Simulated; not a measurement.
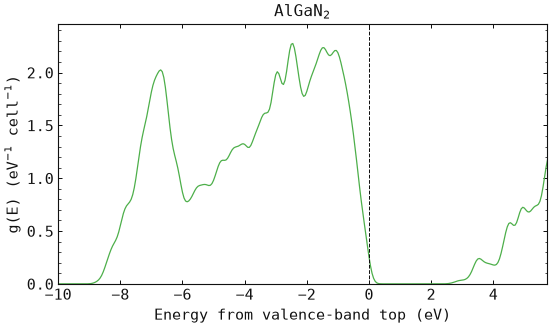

Describe the figure.

Density of states of AlGaN$_{2}$, space group P-1, 4 atoms in the cell, shear (xy) strain −5.2%. Computed with an electronic-structure code: DFT, r2SCAN, plane waves, PAW, no spin polarisation, 10×10×10 k mesh, 500 eV cutoff. Energies are counted from the top of the valence band. The curve is built from the levels of the k mesh with Gaussians 0.3 eV wide, which also blur the band edges.

There is a gap; over the k points computed it is 2.73 eV (indirect; the smallest direct gap is 3.43 eV). The upper group of valence states starts about 8.7 eV under the valence-band top, with a gap beneath it; it holds about 12 electrons a cell.

The r2SCAN single point behind this (4 atoms in its input) took 5.3 s (wall time) on 4 threads (processor not recorded). The program was a development build.
